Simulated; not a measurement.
# Simulated STM of Cr monolayer on Ni(100), started antiferromagnetic, part 3 of 4

What would an STM show on Cr monolayer on Ni(100), started antiferromagnetic at several biases?

Plane-wave DFT, PBE, built-in PAW (the session's first sound run).

So far, work function, upper face (eV): step 2 (relaxation) 4.91; step 3 (band densities for the images) 4.93.

## (4) Another functional: hamiltonian.xc = "r2scan"

This step: plane-wave DFT, r2SCAN, built-in PAW; Tersoff-Hamann images, but for the change named below.

The geometry is kept and the functional is r2SCAN; other changes against the main runs: but for the change named below files and cutoff 420 → 500.

The input, input.yaml:

```yaml
crystal:
  lattice:
    - [3.52, 0.0, 0.0]
    - [0.0, 3.52, 0.0]
    - [0.0, 0.0, 24.04]
  atoms:
    - { symbol: Ni, position: [0.0, 0.0, 0.353577371], spin: 0.7 }
    - { symbol: Ni, position: [0.5, 0.5, 0.353577371], spin: 0.7 }
    - { symbol: Ni, position: [0.0, 0.5, 0.4267886855], spin: 0.7 }
    - { symbol: Ni, position: [0.5, 0.0, 0.4267886855], spin: 0.7 }
    - { symbol: Ni, position: [0.0, 0.0, 0.499846833], spin: 0.7 }
    - { symbol: Ni, position: [0.5, 0.5, 0.5002163876], spin: 0.7 }
    - { symbol: Ni, position: [0.0, 0.5, 0.573732524], spin: 0.7 }
    - { symbol: Ni, position: [0.5, 0.0, 0.573732524], spin: 0.7 }
    - { symbol: Cr, position: [0.0, 0.0, 0.6508383904], spin: 3.0 }
    - { symbol: Cr, position: [0.5, 0.5, 0.6510813082], spin: -3.0 }
magnetization:
  spin_polarized: true
kpoints:
  mp_grid: { grid: [18, 18, 1] }
hamiltonian:
  xc: r2scan
scf:
  occupations: { method: fermi_dirac, width: 0.05 }
  convergence: { dr2_threshold: 1.0e-09 }
  n_extra_bands: 22
efield:
  axis: 3
  dipole_correction: true
  ramp_position: 0.97
  ramp_width: 0.06
output:
  band_densities: [{ e_range: [-0.7, 0] }, { e_range: [0, 0.7] }]
  write_potential: true
  write_density: true
  volumetric_format: npy
```

The run is started by

```
$ dft run input.yaml --threads 4 --pin off --max-ram 12288MiB --backend cpu --events-out ev --progress --plain --runs-dir out
```

Numbers of over 12 decimals in the logs are rounded to 6 here.

Log:

```text
[...]
Crystal: 10 atoms, lattice volume = 297.865 Å³
Basis set: ecut = 500 eV, 7591 PW (Γ), exchange–correlation on 108×108×720 points (64 copies of the dense FFT grid, shifted against one another)
Bands: 108, of which v1, the nominal top of the filled ones, is band 86 counted from 1 (85 counted from 0)
Symmetry: 8 space group operations
k-points: 55 of 324
[...]
Starting moments: Σ|m| = 11.6 μB on 10 of 10 sites
[...]
SCF iter   1: F=—  HF=-53514.616420 eV  |F-HF|=—  |Δ(HF+E_count)|=         —  Δρ=3.69e-2 (↑3.69e-2 ↓3.58e-2)  dr2=5.28e1  dr2_τ=1.12e-1  dr2_m=7.21e-1  M=5.889 μB ∫|m|=11.124 μB  β_m=1.00  ethr=3.10e-3  p=0.000 e·Å  D=2.21e-7 V/Å  ΔV_dip=-0.00 eV  dr2_dipole=9.60e0  V_vac-E_F(+/−)=7.21/7.21 eV  ⟨swp⟩=8.1  Hψ=56143  notcnv=0  defer=487
[...]
SCF iter  36: F=-53523.460630 eV  HF=-53523.460630 eV  |F-HF|=8.66e-10  |Δ(HF+E_count)|=  1.24e-10  Δρ=2.60e-7 (↑2.61e-8 ↓2.60e-7)  dr2=6.99e-10  dr2_τ=5.06e-13  dr2_m=3.95e-11  M=5.686 μB ∫|m|=13.730 μB  ethr=1.00e-12  p=0.004 e·Å  D=2.50e-3 V/Å  ΔV_dip=-0.06 eV  dr2_dipole=2.05e-10  V_vac-E_F(+/−)=4.86/4.92 eV  ⟨swp⟩=3.0  Hψ=27650  notcnv=0
SCF 1 converged in 36 iterations: F = -53523.460630 eV  dr2 = 6.99e-10
[...]
this state was not tested for a lower state beside it, because the mixer in use, unlike msr1, does not test its closes by its own steps (another_mixer; see scf.mixing.algorithm and scf.lower_state_search)
SCF converged after 36 iterations
Magnetization: 5.6856 μB (88.8428 up, 83.1572 down)
Absolute magnetization: 13.7373 μB (∫|ρ↑−ρ↓|, with the PAW one-centre terms)
[...]
Per-site moments (μB) at R_I (Å): [(0.886210, 1.026719), (0.858314, 1.026719), (0.839434, 1.025646), (0.839434, 1.025646), (0.802811, 1.025646), (0.814928, 1.026726), (0.587958, 1.026719), (0.587958, 1.026719), (3.076143, 1.026722), (-3.037229, 1.026722)]
Free energy (F): -53523.460630 eV
[...]
Internal energy: -53523.366317 eV  (E = F + TS)
E sigma→0 (E₀):  -53523.413474 eV
Entropy (-TS):   -0.094313 eV (-9.431 meV/atom)
Fermi energy:    3.813225 eV
Dipole field:    D = 0.002487 V/Å  (p = 0.004095 e·Å, saw-weighted, corrected)
Work function:   Φ+ = 4.8623 eV   Φ− = 4.9221 eV
[...]
--- Band table (eV; the first three rows and the last of 110) ---
  k-point 0 ↑: bands = [... 82 lower, 2.8829, 2.9014, 3.0511, 3.1525, 3.2319, 3.3290, 3.3290, 3.9912, ... 18 higher]
  k-point 1 ↑: bands = [... 82 lower, 2.8714, 2.9275, 3.0414, 3.1061, 3.1936, 3.2740, 3.3642, 4.0578, ... 18 higher]
  k-point 2 ↑: bands = [... 82 lower, 2.8391, 2.9871, 3.0085, 3.0267, 3.1051, 3.1733, 3.4155, 4.2109, ... 18 higher]
  k-point 54 ↓: bands = [... 82 lower, 3.9633, 3.9633, 4.0628, 4.1027, 4.1032, 4.1032, 4.2746, 5.0812, ... 18 higher]
--- Band densities, each state counted as filled ---
  window                                       electrons  max residual (eV)  cut levels
  e_range: [-0.7, 0]                 2.453704 + 7.339506             2.7e-6           0
  e_range: [0, 0.7]                  1.212963 + 5.848765             4.6e-4           0
```

The job ended after 15 min (4 threads of Arm Neoverse V1, shared host; peak memory 4.9 GiB; 59 min of CPU time).

Numbers from this step:

| Quantity | Value |
| --- | --- |
| energy at zero smearing | -53523.4135 eV |
| total moment | 5.686 μB |
| work function, upper face | 4.862 eV |
| work function, lower face | 4.922 eV |
| dipole along the normal | 0.004095 e·Å |
| decay constant at -0.7 V | 1.219 Å⁻¹ |
| decay constant at +0.7 V | 1.133 Å⁻¹ |
| step between the vacuum levels | -0.05980 eV |

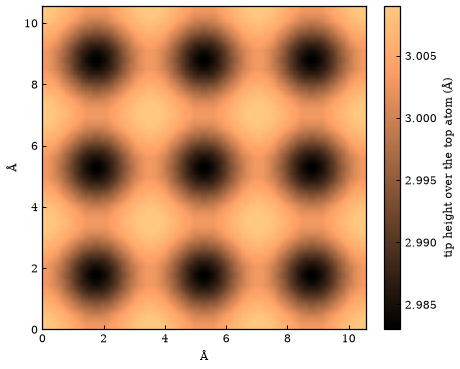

Tip height over the top atom over a1 and a2. Constant current at the density 6.328e-04 e/Å^3, sample bias -0.7 V. The cell is repeated, with its origin at the lower left corner.

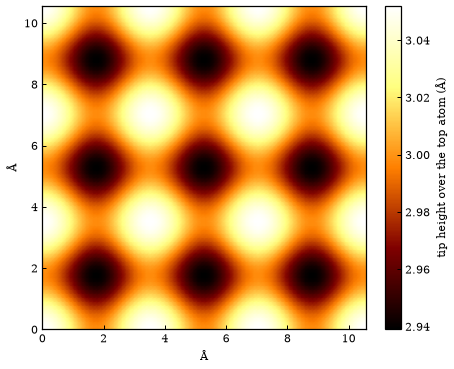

Tip height over the top atom over a1 and a2. Constant current at the density 5.783e-04 e/Å^3, sample bias -0.7 V, tip polarisation 0.4 along the up spin. The cell is repeated, with its origin at the lower left corner.

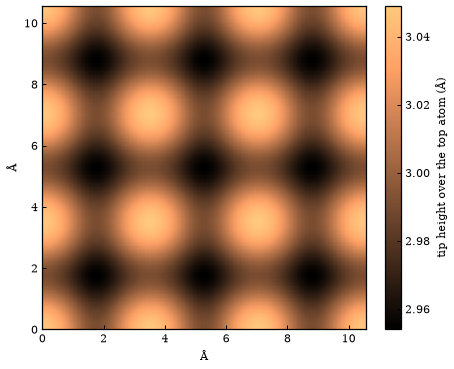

Tip height over the top atom over a1 and a2. Constant current at the density 5.204e-04 e/Å^3, sample bias +0.7 V. The cell is repeated, with its origin at the lower left corner.

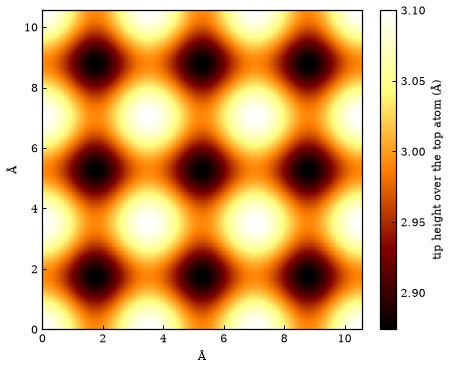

Tip height over the top atom over a1 and a2. Constant current at the density 5.619e-04 e/Å^3, sample bias +0.7 V, tip polarisation 0.4 along the up spin. The cell is repeated, with its origin at the lower left corner.

Site moment by atom:

```csv
atom,site moment (μB)
Ni1,0.89
Ni2,0.86
Ni3,0.84
Ni4,0.84
Ni5,0.80
Ni6,0.81
Ni7,0.59
Ni8,0.59
Cr9,3.08
Cr10,-3.04
```

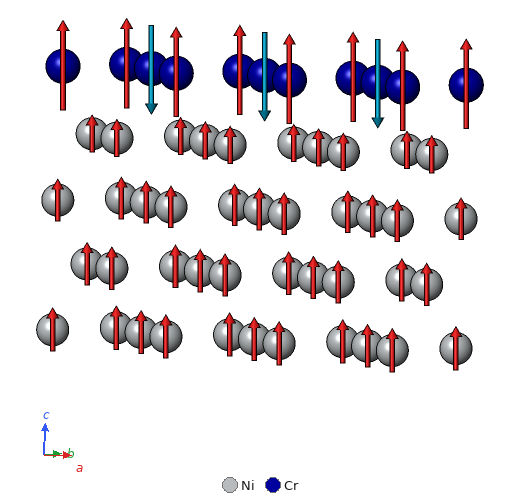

Site moment as arrows, the longest 3.08 μB. Up and down stand for the sign. Arrows give size and sign along the axis of quantisation, drawn up and down the page. Each arrow also spans its atom, so small moments look longer than they are. The two directions have two colours. 3×1×1 cells are drawn. Some periodic images of atoms are drawn too.

The work function comes to 4.86 eV, -0.07 eV from the first level.

## (5) Another functional: hamiltonian.xc = "lda"

This step: plane-wave DFT, LDA, built-in PAW; Tersoff-Hamann images, but for the change named below.

The geometry is kept and the functional is LDA; other changes against the main runs: but for the change named below files.

input.yaml, as its differences from that of step 4:

```diff
@@ -21,3 +21,3 @@
 hamiltonian:
-  xc: r2scan
+  xc: lda
 scf:
```

Log:

```text
[...]
Crystal: 10 atoms, lattice volume = 297.865 Å³
Basis set: ecut = 420 eV, 5829 PW (Γ)
Bands: 108, of which v1, the nominal top of the filled ones, is band 86 counted from 1 (85 counted from 0)
Symmetry: 8 space group operations
k-points: 55 of 324
[...]
Starting moments: Σ|m| = 11.6 μB on 10 of 10 sites
[...]
SCF iter   1: F=—  HF=-52821.618632 eV  |F-HF|=—  |Δ(HF+E_count)|=         —  Δρ=4.18e-2 (↑3.57e-2 ↓4.18e-2)  dr2=4.16e1  dr2_m=7.25e-1  M=5.506 μB ∫|m|=10.035 μB  β_m=1.00  ethr=3.10e-3  p=0.000 e·Å  D=1.34e-6 V/Å  ΔV_dip=-0.00 eV  dr2_dipole=5.50e0  V_vac-E_F(+/−)=7.23/7.23 eV  ⟨swp⟩=8.2  Hψ=56226  notcnv=0  defer=473
[...]
SCF iter  26: F=-52827.266120 eV  HF=-52827.266120 eV  |F-HF|=5.24e-10  |Δ(HF+E_count)|=  2.18e-11  Δρ=6.88e-8 (↑2.24e-8 ↓6.88e-8)  dr2=4.61e-11  dr2_m=2.17e-12  M=4.643 μB ∫|m|=9.869 μB  ethr=1.00e-12  p=0.002 e·Å  D=1.13e-3 V/Å  ΔV_dip=-0.03 eV  dr2_dipole=9.96e-14  V_vac-E_F(+/−)=5.24/5.27 eV  ⟨swp⟩=1.5  Hψ=24979  notcnv=0
SCF 1 converged in 26 iterations: F = -52827.266120 eV  dr2 = 4.61e-11
[...]
SCF converged after 26 iterations
an eigenvalue changed by more than its tolerance at an iteration that met the thresholds in force, so the SCF went on 3 times, its first undamped step at iteration 20: the last check found none over its tolerance
Magnetization: 4.6432 μB (88.3216 up, 83.6784 down)
Absolute magnetization: 9.8728 μB (∫|ρ↑−ρ↓|, with the PAW one-centre terms)
[...]
Per-site moments (μB) at R_I (Å): [(0.778818, 1.026719), (0.732362, 1.026719), (0.685213, 1.025646), (0.685213, 1.025646), (0.570377, 1.025646), (0.591639, 1.026726), (0.358898, 1.026719), (0.358898, 1.026719), (2.252338, 1.026722), (-2.185321, 1.026722)]
Free energy (F): -52827.266120 eV
[...]
Internal energy: -52827.127505 eV  (E = F + TS)
E sigma→0 (E₀):  -52827.196812 eV
Entropy (-TS):   -0.138615 eV (-13.862 meV/atom)
Fermi energy:    3.447017 eV
Dipole field:    D = 0.001133 V/Å  (p = 0.001864 e·Å, saw-weighted, corrected)
Work function:   Φ+ = 5.2382 eV   Φ− = 5.2655 eV
[...]
--- Band table (eV; the first three rows and the last of 110) ---
  k-point 0 ↑: bands = [... 82 lower, 2.9943, 3.0431, 3.1253, 3.2515, 3.2515, 3.2678, 3.2856, 3.7440, ... 18 higher]
  k-point 1 ↑: bands = [... 82 lower, 2.9867, 2.9972, 3.0830, 3.1995, 3.2102, 3.2528, 3.3211, 3.7872, ... 18 higher]
  k-point 2 ↑: bands = [... 82 lower, 2.9430, 2.9891, 3.0061, 3.1232, 3.1243, 3.1806, 3.3639, 3.8670, ... 18 higher]
  k-point 54 ↓: bands = [... 82 lower, 3.5904, 3.5904, 3.6721, 3.7046, 3.8946, 3.8946, 3.9024, 4.7692, ... 18 higher]
--- Band densities, each state counted as filled ---
  window                                       electrons  max residual (eV)  cut levels
  e_range: [-0.7, 0]                 7.046296 + 9.506173             4.1e-6           0
  e_range: [0, 0.7]                  1.808642 + 5.675926             4.9e-4           0
```

Run time: 6.7 min. Hardware: 4 threads; peak memory 3.5 GiB; 26 min of CPU time.

Numbers from this step:

| Item | Value |
| --- | --- |
| energy at zero smearing | -52827.1968 eV |
| total moment | 4.643 μB |
| work function, upper face | 5.238 eV |
| work function, lower face | 5.265 eV |
| dipole along the normal | 0.001864 e·Å |
| decay constant at -0.7 V | 1.223 Å⁻¹ |
| decay constant at +0.7 V | 1.166 Å⁻¹ |
| step between the vacuum levels | -0.02723 eV |

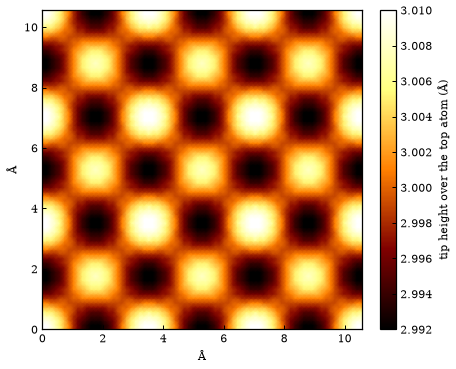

Tip height over the top atom over a1 and a2. Constant current at the density 9.020e-04 e/Å^3, sample bias -0.7 V. The cell is repeated, with its origin at the lower left corner.

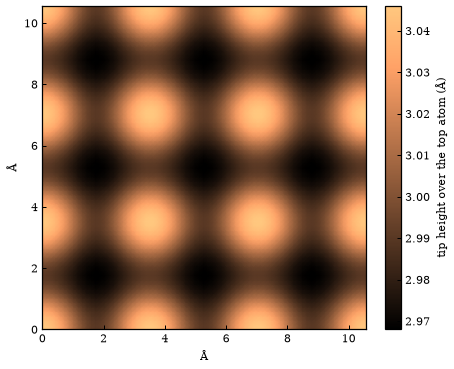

Tip height over the top atom over a1 and a2. Constant current at the density 8.963e-04 e/Å^3, sample bias -0.7 V, tip polarisation 0.4 along the up spin. The cell is repeated, with its origin at the lower left corner.

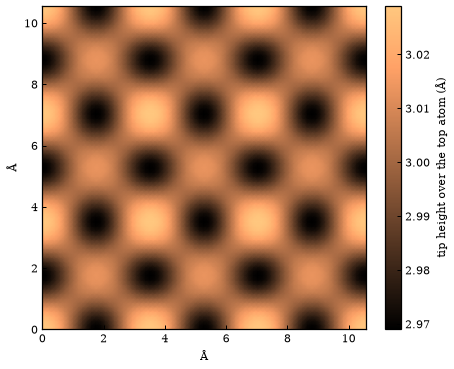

Tip height over the top atom over a1 and a2. Constant current at the density 5.004e-04 e/Å^3, sample bias +0.7 V. The cell is repeated, with its origin at the lower left corner.

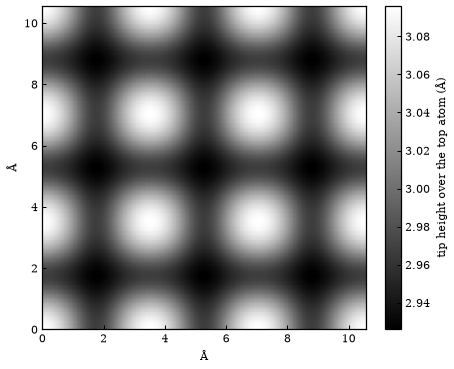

Tip height over the top atom over a1 and a2. Constant current at the density 5.097e-04 e/Å^3, sample bias +0.7 V, tip polarisation 0.4 along the up spin. The cell is repeated, with its origin at the lower left corner.

Site moment by atom:

```
atom  site moment (μB)
 Ni1              0.78
 Ni2              0.73
 Ni3              0.69
 Ni4              0.69
 Ni5              0.57
 Ni6              0.59
 Ni7              0.36
 Ni8              0.36
 Cr9              2.25
Cr10             -2.19
```

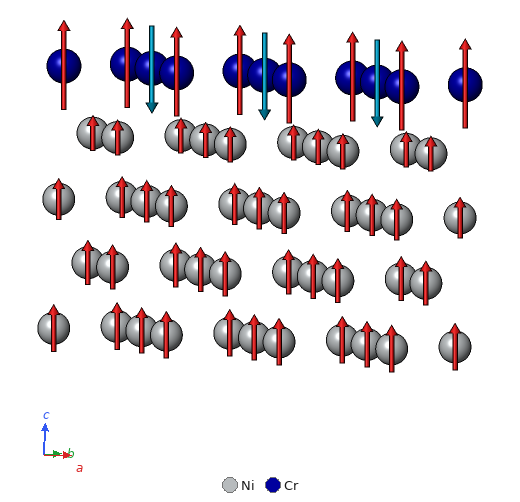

Site moment as arrows, the longest 2.25 μB. Up and down stand for the sign. Arrows give size and sign along the axis of quantisation, drawn up and down the page. Each arrow also spans its atom, so small moments look longer than they are. The two directions have two colours. 3×1×1 cells are drawn. Some periodic images of atoms are drawn too.

The work function comes to 5.24 eV, +0.31 eV from the first level.

## (6) The same run with other settings

This step: plane-wave DFT, PBE, built-in PAW; Tersoff-Hamann images.

A run with a changed input: it repeats the earlier run that gave the images with kpoints.mp_grid.grid from [18, 18, 1] to [4, 4, 1]; its output block differs too.

input.yaml, as its differences from that of step 5:

```diff
@@ -19,5 +19,5 @@
 kpoints:
-  mp_grid: { grid: [18, 18, 1] }
+  mp_grid: { grid: [4, 4, 1] }
 hamiltonian:
-  xc: lda
+  xc: pbe
 scf:
```

Log:

```text
[...]
Crystal: 10 atoms, lattice volume = 297.865 Å³
Basis set: ecut = 420 eV, 5829 PW (Γ)
Bands: 108, of which v1, the nominal top of the filled ones, is band 86 counted from 1 (85 counted from 0)
Symmetry: 8 space group operations
k-points: 6 of 16
[...]
Starting moments: Σ|m| = 11.6 μB on 10 of 10 sites
[...]
SCF iter   1: F=—  HF=-53462.541888 eV  |F-HF|=—  |Δ(HF+E_count)|=         —  Δρ=3.68e-2 (↑3.41e-2 ↓3.68e-2)  dr2=4.15e1  dr2_m=5.86e-1  M=5.341 μB ∫|m|=10.176 μB  β_m=1.00  ethr=3.10e-3  p=0.000 e·Å  D=1.34e-6 V/Å  ΔV_dip=-0.00 eV  dr2_dipole=5.84e0  V_vac-E_F(+/−)=6.92/6.92 eV  ⟨swp⟩=8.1  Hψ=6089  notcnv=0  defer=48
[...]
SCF iter  21: F=-53469.105411 eV  HF=-53469.105411 eV  |F-HF|=9.68e-10  |Δ(HF+E_count)|=  1.16e-10  Δρ=2.07e-7 (↑8.00e-8 ↓2.07e-7)  dr2=5.63e-10  dr2_m=1.97e-11  M=4.937 μB ∫|m|=10.954 μB  ethr=1.00e-12  p=-0.003 e·Å  D=-2.00e-3 V/Å  ΔV_dip=0.05 eV  dr2_dipole=1.68e-10  V_vac-E_F(+/−)=4.88/4.83 eV  ⟨swp⟩=11.6  Hψ=4897  notcnv=0
SCF 1 converged in 21 iterations: F = -53469.105411 eV  dr2 = 5.63e-10
[...]
SCF converged after 21 iterations
Magnetization: 4.9366 μB (88.4683 up, 83.5317 down)
Absolute magnetization: 10.9584 μB (∫|ρ↑−ρ↓|, with the PAW one-centre terms)
[...]
Per-site moments (μB) at R_I (Å): [(0.823299, 1.026719), (0.753837, 1.026719), (0.732082, 1.025646), (0.732082, 1.025646), (0.655326, 1.025646), (0.636209, 1.026726), (0.388421, 1.026719), (0.388421, 1.026719), (2.530206, 1.026722), (-2.444526, 1.026722)]
Free energy (F): -53469.105411 eV
[...]
Internal energy: -53468.978307 eV  (E = F + TS)
E sigma→0 (E₀):  -53469.041859 eV
Entropy (-TS):   -0.127104 eV (-12.710 meV/atom)
Fermi energy:    3.877301 eV
Dipole field:    D = -0.001989 V/Å  (p = -0.003275 e·Å, saw-weighted, corrected)
Work function:   Φ+ = 4.8820 eV   Φ− = 4.8342 eV
[...]
--- Band table (eV; the first three rows and the last of 12) ---
  k-point 0 ↑: bands = [... 82 lower, 3.3242, 3.3783, 3.4139, 3.6175, 3.6175, 3.6274, 3.6346, 4.0946, ... 18 higher]
  k-point 1 ↑: bands = [... 82 lower, 3.1507, 3.1899, 3.2246, 3.2881, 3.3788, 3.5596, 3.8017, 4.3991, ... 18 higher]
  k-point 2 ↑: bands = [... 82 lower, 2.9927, 3.0991, 3.1775, 3.2115, 3.4274, 3.4730, 3.8336, 4.1348, ... 18 higher]
  k-point 5 ↓: bands = [... 82 lower, 4.0280, 4.0280, 4.0570, 4.1171, 4.1932, 4.1932, 4.3298, 5.1488, ... 18 higher]
--- Band densities, each state counted as filled ---
  window                                       electrons  max residual (eV)  cut levels
  e_range: [-0.7, 0]                 6.000000 + 8.187500             2.2e-6           0
  e_range: [0, 0.7]                  1.500000 + 6.125000             1.7e-4           0
```

It took 28 s on 4 threads; peak memory 1.1 GiB.

```
                                                   quantity   this run  earlier run  difference
                             work function, upper face (eV)      4.882        4.931      -0.049
                             work function, lower face (eV)      4.834        4.907      -0.073
                              dipole along the normal (e·Å)  -0.003275    -0.001577     -0.0017
                                          total moment (μB)      4.937        4.912       0.025
                             decay constant at -0.7 V (Å⁻¹)      1.195        1.187      0.0077
               corrugation at -0.7 V, setpoint from 3 Å (Å)    0.03885      0.02088       0.018
corrugation at -0.7 V, setpoint from 3 Å, polarised tip (Å)     0.1346       0.1066       0.028
                             decay constant at +0.7 V (Å⁻¹)      1.123        1.115      0.0086
               corrugation at +0.7 V, setpoint from 3 Å (Å)    0.05246      0.04228       0.010
```

What moves beyond 0.01 in its unit (for the dipole 0.5 % and 5e-5 e·Å, for corrugations under 0.1 Å a tenth of their size): dipole along the normal (-0.0017 e·Å), work function, lower face (-0.0733 eV), corrugation at -0.7 V, setpoint from 3 Å (+0.018 Å), work function, upper face (-0.0485 eV) and corrugation at -0.7 V, setpoint from 3 Å, polarised tip (+0.0279 Å), among others.

The change shows in the results, which are not taken further.

[end of part 3 of 4]

[Logs are printed without paths, hosts, clocks, repeated set-up lines and the standing remarks that a program may print on its own settings, such as how far it seeks lower states.]

[Hosts, paths, dates, database ids (printed as entryN), source tags and the programs' standing remarks are cut or masked in the printed files.]
